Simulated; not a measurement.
## Electronic structure of ZrTiAl$_{2}$O$_{7}$ in real space

The calculation's input:

```
crystal:
  lattice:
    - [-4.878712, 4.722282, -0.151874]
    - [-4.729367, -0.002529, 4.728369]
    - [0.230061, 4.800469, 4.955901]
  atoms:
    - { symbol: O, position: [0.822715576, 0.8622072515, 0.4110089165] }
    - { symbol: O, position: [0.3714015332, 0.8981884182, 0.3330180794] }
    - { symbol: O, position: [0.8225823059, 0.4034791244, 0.4112535189] }
    - { symbol: O, position: [0.4175039522, 0.3715719312, 0.3402335638] }
    - { symbol: O, position: [0.334005012, 0.9325362407, 0.917963466] }
    - { symbol: O, position: [0.3339832627, 0.3149448619, 0.9176194396] }
    - { symbol: O, position: [0.7139595771, 0.6617935995, 0.0013319049] }
    - { symbol: O, position: [0.0747666774, 0.6737957223, 0.0772025646] }
    - { symbol: O, position: [0.7138064812, 0.1227316286, 0.0013228905] }
    - { symbol: O, position: [0.5627568312, 0.6002721719, 0.7360416257] }
    - { symbol: O, position: [0.9522951997, 0.2266532891, 0.0941315942] }
    - { symbol: O, position: [0.1219851571, 0.6244755272, 0.6399416109] }
    - { symbol: O, position: [0.6429484442, 0.0956014263, 0.6650216344] }
    - { symbol: O, position: [0.1218865888, 0.1133660938, 0.6401567167] }
    - { symbol: Al, position: [0.0242235349, 0.0001832978, 0.9630207363] }
    - { symbol: Al, position: [0.5276679159, 0.9780443101, 0.0158786524] }
    - { symbol: Al, position: [0.024377458, 0.5122227757, 0.9627727332] }
    - { symbol: Al, position: [0.6225935792, 0.4145684851, 0.0480963686] }
    - { symbol: Ti, position: [0.4804570776, 0.9543715647, 0.6102561265] }
    - { symbol: Ti, position: [0.4806192609, 0.4534757559, 0.6099991009] }
    - { symbol: Zr, position: [0.9977635891, 0.0323698411, 0.4372263207] }
    - { symbol: Zr, position: [0.0432793576, 0.5150983673, 0.4262775406] }
basis:
  ecutwfc: 420
kpoints:
  mp_grid: { grid: [5, 4, 4] }
hamiltonian:
  xc: pbe
scf:
  occupations: { method: gaussian, width: 0.02 }
  n_extra_bands: 11
output:
  forces: true
  stress: true
  eigenvalues: true
  populations: true
  dos:
    method: { smearing: { sigma: 0.1, scheme: gaussian } }
    projected: true
    de: 0.02
  write_density: true
  write_potential: true
  elf: true
  volumetric_format: npy
```

Run with:

```sh
dft run input.yaml --threads 4 --pin off --max-ram 9216MiB --backend cpu --events-out ev --progress --plain --runs-dir out
```

Below, planes, directions and counts refer to the standardised cell (a = 11.83 Å, b = 6.69 Å, c = 7.22 Å, α = 89.99°, β = 126.36°, γ = 89.97°).

Space group P1; a generated structure, not necessarily the stable one; computed without spin polarisation.

Method: DFT PBE, scalar-relativistic, plane waves, PAW.

The density is the valence pseudo-density of a PAW calculation; it isn't the true density close to the nuclei.

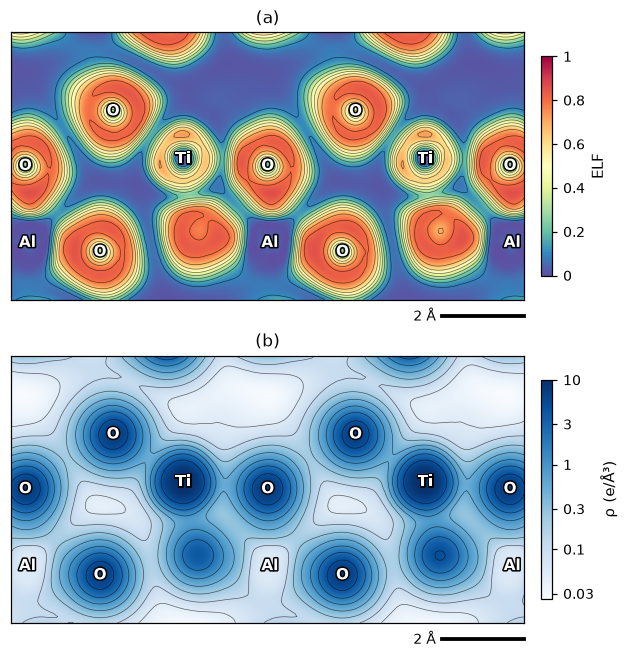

Figure 1. (a) ELF; (b) valence pseudo-density on the (010) plane of the standardised cell.

**Interpret the plot.**

- Atoms in the plane: O, Al and Ti.
- Atoms just off the plane (O, 0.4 Å away) can leave unmarked features too.
- Al–O (1.79 Å): ρ at the midpoint is about 0.76 e/Å³; the ELF peaks at about 0.85 in the valence shell of O, 0.6 Å from its nucleus, and is about 0.85 at the midpoint.
- Al–O (1.88 Å): the density is about 0.61 e/Å³ at the midpoint; the ELF peaks at about 0.85 in the valence shell of O, 0.7 Å from its nucleus, and is about 0.80 at the midpoint.
- Between the atoms the lowest density in this plane is 0.03 e/Å³.
- The ELF also peaks beside O, away from the bonds: lone-pair regions.
- The features right at Ti lie inside the PAW spheres, where the map follows smoothed inner orbitals and isn't to be read closely.

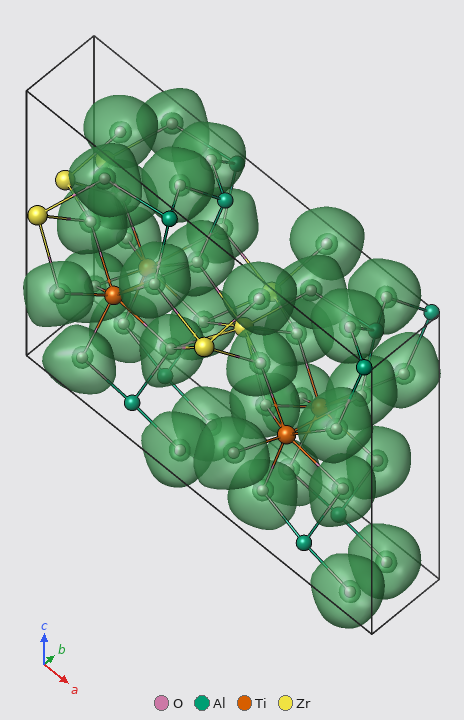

Figure 2. Isosurface of the electron localisation function at 0.6 (green), seen slightly off an axis. Core shells and regions of very low density are left out. Sticks mark near contacts.

**Describe the localisation domains.**

The surface consists of 24 regions on O in which the atom's valence shell and bonds are merged and four regions wrapped around O (the valence shell of each), counted in one cell of 44 atoms. Any copies at cell faces, edges or corners count once. Along the contacts the grid gives the following. Ti–O (1.87 Å): the ELF peaks at about 0.80 in the valence shell of O, 0.6 Å from its nucleus, and is about 0.30 at the midpoint; no shared electron pair shows on this line.

**Does the calculation give a band gap?**

It is gapped, with a Kohn–Sham gap of 2.3 eV on the k-point mesh (the band edges may lie off the mesh, which would make the gap smaller).

Timing: the PBE single point behind this (22 atoms in its input) took 9.6 s on 4 threads of AMD EPYC 9R45 (Zen 5), with a peak memory of 1.1 GiB. The host was shared, so the time is rough. The program was a development build.
